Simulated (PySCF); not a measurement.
# Single-point calculation of TiOF

The run: single-point calculation of TiOF, multiplicity 2. Method and program: UKS-based PBE0, Ti def2-TZVP, O def2-TZVP, F def2-TZVP; non-relativistic Hamiltonian; density fitting (PySCF 2.14.0).

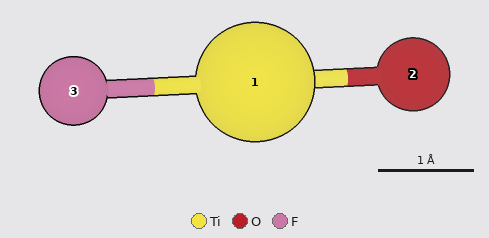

Fig. 1: The structure as given in the input (ball-and-stick view, seen at a tilt; atoms are numbered from 1 in the order of the input). Sticks mark near contacts. Bond lengths as drawn: F–Ti 2.00 Å and O–Ti 1.74 Å.

Input file
```python
from pyscf import gto, scf, dft
mol = gto.M(atom='''
Ti     0.000000     0.000000     0.000000
O      0.000000     0.000000    -1.740000
F      0.000000     0.000000     2.000000''',
    basis={'Ti': 'def2-TZVP', 'O': 'def2-TZVP', 'F': 'def2-TZVP'},
    charge=0, spin=1)
mf = dft.UKS(mol, xc='PBE0')
mf.grids.atom_grid = (50, 194)
aux = {'Ti': 'def2-universal-JKFIT', 'O': 'def2-universal-JKFIT', 'F': 'def2-universal-JKFIT'}
mf = mf.density_fit(auxbasis=aux)
mf.conv_tol = 1e-08
mf.diis_space = 10
mf.max_cycle = 60
mf.init_guess = 'minao'
mf.verbose = 4
mf.kernel()
```

The script is an equivalent of the set-up of the self-consistent field. The run itself was carried out by a driver, which started from the orbitals of the step before it where there was one and computed the further properties.

Command:
```bash
OMP_NUM_THREADS=4 python axn.py task.json out
```

What the program printed
```
init E= -1023.85967038294
  alpha nocc = 20  HOMO = -0.171449618405564  LUMO = -0.130477199051722
  beta  nocc = 19  HOMO = -0.461837548760371  LUMO = -0.171449618405563
cycle= 1 E= -1023.61270926179  delta_E= 0.247  |g|= 1.16  |ddm|= 1.29
  alpha nocc = 20  HOMO = -0.276871771221432  LUMO = -0.272821141542266
  beta  nocc = 19  HOMO = -0.314030550607416  LUMO = -0.27282114154232
  HOMO = -0.276871771221  LUMO = -0.272821141542  gap/eV = 0.11022
cycle= 2 E= -1000.88826902426  delta_E= 22.7  |g|= 7.33  |ddm|= 2.86
  alpha nocc = 20  HOMO = -0.236990605938582  LUMO = -0.20804831291071
cycle= 3 E= -1017.37891754985  delta_E= -16.5  |g|= 3.61  |ddm|= 1.92
  alpha nocc = 20  HOMO = -0.225457008965251  LUMO = -0.151087704927095
  beta  nocc = 19  HOMO = -0.24800304660235  LUMO = -0.183412086921655
  HOMO = -0.225457008965  LUMO = -0.183412086922  gap/eV = 1.14410
cycle= 4 E= -1023.98580272218  delta_E= -6.61  |g|= 0.855  |ddm|= 1.63
  alpha nocc = 20  HOMO = -0.235036294007794  LUMO = -0.19621653615073
  beta  nocc = 19  HOMO = -0.302926968449759  LUMO = -0.212978533258183
  HOMO = -0.235036294008  LUMO = -0.212978533258  gap/eV = 0.60022
cycle= 5 E= -1023.86635864654  delta_E= 0.119  |g|= 1.05  |ddm|= 0.735
  alpha nocc = 20  HOMO = -0.241990435808641  LUMO = -0.189640795569684
  beta  nocc = 19  HOMO = -0.319919299204251  LUMO = -0.191683840164384
  HOMO = -0.241990435809  LUMO = -0.191683840164  gap/eV = 1.36891
cycle= 6 E= -1024.12509359043  delta_E= -0.259  |g|= 0.572  |ddm|= 0.207
  alpha nocc = 20  HOMO = -0.251172808631139  LUMO = -0.15965610626745
  beta  nocc = 19  HOMO = -0.330470433195204  LUMO = -0.162708919747077
  HOMO = -0.251172808631  LUMO = -0.162708919747  gap/eV = 2.40723
cycle= 7 E= -1024.23462666667  delta_E= -0.11  |g|= 0.245  |ddm|= 0.338
  alpha nocc = 20  HOMO = -0.255474417270705  LUMO = -0.129237333972719
  beta  nocc = 19  HOMO = -0.316782531300835  LUMO = -0.129652887935738
  HOMO = -0.255474417271  LUMO = -0.129652887936  gap/eV = 3.42378
cycle= 8 E= -1024.25628494094  delta_E= -0.0217  |g|= 0.181  |ddm|= 0.25
  alpha nocc = 20  HOMO = -0.265001719393085  LUMO = -0.106070111457605
  beta  nocc = 19  HOMO = -0.312684508457213  LUMO = -0.113427448327016
  HOMO = -0.265001719393  LUMO = -0.113427448327  gap/eV = 4.12455
cycle= 9 E= -1024.2726301555  delta_E= -0.0163  |g|= 0.109  |ddm|= 0.228
  alpha nocc = 20  HOMO = -0.270133426877055  LUMO = -0.0833268357207941
  beta  nocc = 19  HOMO = -0.307333481073326  LUMO = -0.10136934288964
  HOMO = -0.270133426877  LUMO = -0.10136934289  gap/eV = 4.59230
cycle= 10 E= -1024.28215467202  delta_E= -0.00952  |g|= 0.033  |ddm|= 0.234
  alpha nocc = 20  HOMO = -0.264583021559458  LUMO = -0.0852722519906104
  beta  nocc = 19  HOMO = -0.310393188857395  LUMO = -0.100837587332173
  HOMO = -0.264583021559  LUMO = -0.100837587332  gap/eV = 4.45574
cycle= 11 E= -1024.28338167405  delta_E= -0.00123  |g|= 0.0206  |ddm|= 0.0861
  alpha nocc = 20  HOMO = -0.268313989944555  LUMO = -0.0785605796563792
  beta  nocc = 19  HOMO = -0.307907729593444  LUMO = -0.0983834378181065
  HOMO = -0.268313989945  LUMO = -0.0983834378181  gap/eV = 4.62405
cycle= 12 E= -1024.28388675907  delta_E= -0.000505  |g|= 0.00413  |ddm|= 0.068
  alpha nocc = 20  HOMO = -0.267853791768723  LUMO = -0.0791653127410094
  beta  nocc = 19  HOMO = -0.308758800580086  LUMO = -0.0984507897453586
  HOMO = -0.267853791769  LUMO = -0.0984507897454  gap/eV = 4.60969
cycle= 13 E= -1024.28391854506  delta_E= -3.18e-05  |g|= 0.00139  |ddm|= 0.0166
  alpha nocc = 20  HOMO = -0.267495552068115  LUMO = -0.0795529972947166
  beta  nocc = 19  HOMO = -0.308743902905331  LUMO = -0.098529600187978
  HOMO = -0.267495552068  LUMO = -0.098529600188  gap/eV = 4.59780
cycle= 14 E= -1024.28392180282  delta_E= -3.26e-06  |g|= 0.000942  |ddm|= 0.00398
  alpha nocc = 20  HOMO = -0.267763911909801  LUMO = -0.0793013225390109
  beta  nocc = 19  HOMO = -0.308671591474413  LUMO = -0.0984677340042147
  HOMO = -0.26776391191  LUMO = -0.0984677340042  gap/eV = 4.60678
cycle= 15 E= -1024.28392384744  delta_E= -2.04e-06  |g|= 0.000105  |ddm|= 0.00602
  alpha nocc = 20  HOMO = -0.267685376950146  LUMO = -0.0793319573202521
  beta  nocc = 19  HOMO = -0.308690903405242  LUMO = -0.0984736681654076
  HOMO = -0.26768537695  LUMO = -0.0984736681654  gap/eV = 4.60449
cycle= 16 E= -1024.28392388525  delta_E= -3.78e-08  |g|= 5.75e-05  |ddm|= 0.000298
  alpha nocc = 20  HOMO = -0.267694928234426  LUMO = -0.0793319328111014
  beta  nocc = 19  HOMO = -0.308691088365075  LUMO = -0.0984763557245773
  HOMO = -0.267694928234  LUMO = -0.0984763557246  gap/eV = 4.60467
cycle= 17 E= -1024.28392391659  delta_E= -3.13e-08  |g|= 4.42e-05  |ddm|= 0.000335
  alpha nocc = 20  HOMO = -0.267698751867829  LUMO = -0.079331628751881
  beta  nocc = 19  HOMO = -0.308690110965008  LUMO = -0.098476054242486
  HOMO = -0.267698751868  LUMO = -0.0984760542425  gap/eV = 4.60478
cycle= 18 E= -1024.28392394125  delta_E= -2.47e-08  |g|= 4.22e-05  |ddm|= 0.000256
  alpha nocc = 20  HOMO = -0.267699959875833  LUMO = -0.0793311502298614
  beta  nocc = 19  HOMO = -0.308689311646666  LUMO = -0.0984761367727053
  HOMO = -0.267699959876  LUMO = -0.0984761367727  gap/eV = 4.60481
cycle= 19 E= -1024.2839239627  delta_E= -2.14e-08  |g|= 4.19e-05  |ddm|= 0.000224
  alpha nocc = 20  HOMO = -0.267700019337607  LUMO = -0.0793319038841661
  beta  nocc = 19  HOMO = -0.308688876105282  LUMO = -0.098476506630137
  HOMO = -0.267700019338  LUMO = -0.0984765066301  gap/eV = 4.60481
cycle= 20 E= -1024.28392399016  delta_E= -2.75e-08  |g|= 4.18e-05  |ddm|= 0.000287
  alpha nocc = 20  HOMO = -0.267699575105655  LUMO = -0.0793321938826051
  beta  nocc = 19  HOMO = -0.30868834327598  LUMO = -0.0984766543846409
  HOMO = -0.267699575106  LUMO = -0.0984766543846  gap/eV = 4.60479
cycle= 21 E= -1024.28392402705  delta_E= -3.69e-08  |g|= 4.17e-05  |ddm|= 0.000386
  alpha nocc = 20  HOMO = -0.267700696211339  LUMO = -0.0793327942169546
  beta  nocc = 19  HOMO = -0.308687576875943  LUMO = -0.0984770906880717
  HOMO = -0.267700696211  LUMO = -0.0984770906881  gap/eV = 4.60481
cycle= 22 E= -1024.28392413362  delta_E= -1.07e-07  |g|= 4.16e-05  |ddm|= 0.00112
  alpha nocc = 20  HOMO = -0.267702650827425  LUMO = -0.07933343977234
  beta  nocc = 19  HOMO = -0.308686997630915  LUMO = -0.0984772995249916
  HOMO = -0.267702650827  LUMO = -0.098477299525  gap/eV = 4.60486
cycle= 23 E= -1024.28392433656  delta_E= -2.03e-07  |g|= 4.14e-05  |ddm|= 0.00214
  alpha nocc = 20  HOMO = -0.267718546890505  LUMO = -0.0793356425451865
  beta  nocc = 19  HOMO = -0.308686146384373  LUMO = -0.0984771156167
  HOMO = -0.267718546891  LUMO = -0.0984771156167  gap/eV = 4.60529
cycle= 24 E= -1024.28392497547  delta_E= -6.39e-07  |g|= 4.16e-05  |ddm|= 0.00684
  alpha nocc = 20  HOMO = -0.267732425131886  LUMO = -0.07933698292203
  beta  nocc = 19  HOMO = -0.308686045986178  LUMO = -0.0984767011369611
  HOMO = -0.267732425132  LUMO = -0.098476701137  gap/eV = 4.60568
cycle= 25 E= -1024.2839254225  delta_E= -4.47e-07  |g|= 4.17e-05  |ddm|= 0.00489
  alpha nocc = 20  HOMO = -0.267747063448209  LUMO = -0.0793392807307631
  beta  nocc = 19  HOMO = -0.308686860162315  LUMO = -0.0984767531933423
  HOMO = -0.267747063448  LUMO = -0.0984767531933  gap/eV = 4.60608
cycle= 26 E= -1024.28392543461  delta_E= -1.21e-08  |g|= 4.37e-05  |ddm|= 0.000136
  alpha nocc = 20  HOMO = -0.267738401133642  LUMO = -0.0793381311941135
  beta  nocc = 19  HOMO = -0.308689095242174  LUMO = -0.0984767399861603
  HOMO = -0.267738401134  LUMO = -0.0984767399862  gap/eV = 4.60584
cycle= 27 E= -1024.28392574047  delta_E= -3.06e-07  |g|= 4.37e-05  |ddm|= 0.00341
  alpha nocc = 20  HOMO = -0.271060278190764  LUMO = -0.0798126894624773
  beta  nocc = 19  HOMO = -0.308685530473672  LUMO = -0.0984774534962512
  HOMO = -0.271060278191  LUMO = -0.0984774534963  gap/eV = 4.69622
cycle= 28 E= -1024.28392955052  delta_E= -3.81e-06  |g|= 0.00152  |ddm|= 0.0987
  alpha nocc = 20  HOMO = -0.270203657666203  LUMO = -0.0796913806134987
  beta  nocc = 19  HOMO = -0.308685610286328  LUMO = -0.0984775132698334
  HOMO = -0.270203657666  LUMO = -0.0984775132698  gap/eV = 4.67291
cycle= 29 E= -1024.2839300032  delta_E= -4.53e-07  |g|= 0.00113  |ddm|= 0.0143
  alpha nocc = 20  HOMO = -0.268877931171455  LUMO = -0.0795032945217094
  beta  nocc = 19  HOMO = -0.308686729440153  LUMO = -0.0984778562632809
  HOMO = -0.268877931171  LUMO = -0.0984778562633  gap/eV = 4.63682
cycle= 30 E= -1024.28392955653  delta_E= 4.47e-07  |g|= 0.000532  |ddm|= 0.0294
  alpha nocc = 20  HOMO = -0.271562568788426  LUMO = -0.0798805826605083
  beta  nocc = 19  HOMO = -0.308687036942404  LUMO = -0.0984756378729592
  HOMO = -0.271562568788  LUMO = -0.098475637873  gap/eV = 4.70994
cycle= 31 E= -1024.28392909795  delta_E= 4.59e-07  |g|= 0.00174  |ddm|= 0.0511
  alpha nocc = 20  HOMO = -0.273589653904041  LUMO = -0.0801670820831198
  beta  nocc = 19  HOMO = -0.308685591066899  LUMO = -0.0984748246974472
  HOMO = -0.273589653904  LUMO = -0.0984748246974  gap/eV = 4.76512
cycle= 32 E= -1024.28392616521  delta_E= 2.93e-06  |g|= 0.00265  |ddm|= 0.0251
  alpha nocc = 20  HOMO = -0.273870843365582  LUMO = -0.0802056874329764
  beta  nocc = 19  HOMO = -0.308685674830226  LUMO = -0.0984740982389687
  HOMO = -0.273870843366  LUMO = -0.098474098239  gap/eV = 4.77279
cycle= 33 E= -1024.28392565185  delta_E= 5.13e-07  |g|= 0.00278  |ddm|= 0.00278
  alpha nocc = 20  HOMO = -0.26901453141763  LUMO = -0.0795171316060204
  beta  nocc = 19  HOMO = -0.30868780951732  LUMO = -0.0984746526854677
  HOMO = -0.269014531418  LUMO = -0.0984746526855  gap/eV = 4.64063
cycle= 34 E= -1024.28392986439  delta_E= -4.21e-06  |g|= 0.000584  |ddm|= 0.0716
  alpha nocc = 20  HOMO = -0.268816976028613  LUMO = -0.0794890607414753
  beta  nocc = 19  HOMO = -0.308685939198982  LUMO = -0.0984752120169968
  HOMO = -0.268816976029  LUMO = -0.098475212017  gap/eV = 4.63524
cycle= 35 E= -1024.28392977961  delta_E= 8.48e-08  |g|= 0.000495  |ddm|= 0.00324
  alpha nocc = 20  HOMO = -0.269890684940552  LUMO = -0.0796405625198212
  beta  nocc = 19  HOMO = -0.308686665646811  LUMO = -0.0984740514282196
  HOMO = -0.269890684941  LUMO = -0.0984740514282  gap/eV = 4.66448
cycle= 36 E= -1024.28393032083  delta_E= -5.41e-07  |g|= 0.000978  |ddm|= 0.0325
  alpha nocc = 20  HOMO = -0.267316039431492  LUMO = -0.0792786422260526
  beta  nocc = 19  HOMO = -0.308685990569034  LUMO = -0.0984758018928379
  HOMO = -0.267316039431  LUMO = -0.0984758018928  gap/eV = 4.59438
cycle= 37 E= -1024.28393017918  delta_E= 1.42e-07  |g|= 0.000188  |ddm|= 0.0265
  alpha nocc = 20  HOMO = -0.268080611717187  LUMO = -0.0793883612919362
  beta  nocc = 19  HOMO = -0.30868403354145  LUMO = -0.0984757160303637
  HOMO = -0.268080611717  LUMO = -0.0984757160304  gap/eV = 4.61518
cycle= 38 E= -1024.28393092637  delta_E= -7.47e-07  |g|= 0.000166  |ddm|= 0.0279
  alpha nocc = 20  HOMO = -0.267995155704426  LUMO = -0.0793766164214617
  beta  nocc = 19  HOMO = -0.30868648125288  LUMO = -0.0984759672948733
  HOMO = -0.267995155704  LUMO = -0.0984759672949  gap/eV = 4.61285
cycle= 39 E= -1024.2839309773  delta_E= -5.09e-08  |g|= 0.000123  |ddm|= 0.00497
  alpha nocc = 20  HOMO = -0.267710401679251  LUMO = -0.0793361803225737
  beta  nocc = 19  HOMO = -0.308686081814047  LUMO = -0.0984760144493211
  HOMO = -0.267710401679  LUMO = -0.0984760144493  gap/eV = 4.60510
cycle= 40 E= -1024.28393100098  delta_E= -2.37e-08  |g|= 5.88e-06  |ddm|= 0.00339
  alpha nocc = 20  HOMO = -0.267696767644107  LUMO = -0.0793342166397741
  beta  nocc = 19  HOMO = -0.30868656484118  LUMO = -0.0984758888811231
  HOMO = -0.267696767644  LUMO = -0.0984758888811  gap/eV = 4.60473
cycle= 41 E= -1024.28393100306  delta_E= -2.08e-09  |g|= 1.16e-05  |ddm|= 0.00172
  alpha nocc = 20  HOMO = -0.267724309214783  LUMO = -0.0793403177857339
  beta  nocc = 19  HOMO = -0.308687547225984  LUMO = -0.098476827974509
  HOMO = -0.267724309215  LUMO = -0.0984768279745  gap/eV = 4.60546
```

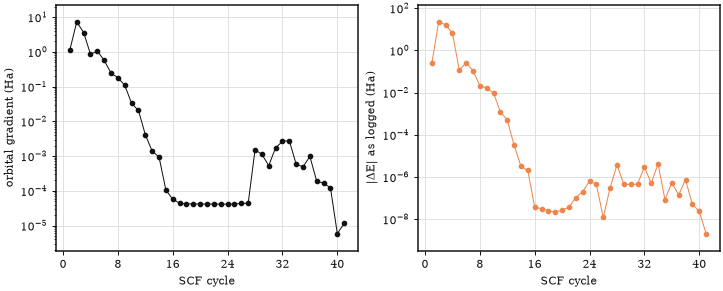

Fig. 2: Convergence of the self-consistent field: orbital gradient and size of the energy change against the SCF cycle. The residual lingers near 4 × 10⁻⁵ from about step 15 to 27 before it falls again.

```
Extra cycle  E= -1024.28393100305  delta_E= 5e-12  |g|= 1.5e-05  |ddm|= 1.32e-05
converged SCF energy = -1024.28393100305  <S^2> = 0.76704479  2S+1 = 2.0169728
```

Key numbers

| quantity | value |
| --- | --- |
| outcome | converged |
| SCF energy | −1024.283931 hartree |
| hardware | 4 threads of Arm Neoverse V1, 24 GiB of memory available, shared host |
| wall time | 12 s (CPU time 37 s) |
| peak memory | 0.41 GiB |
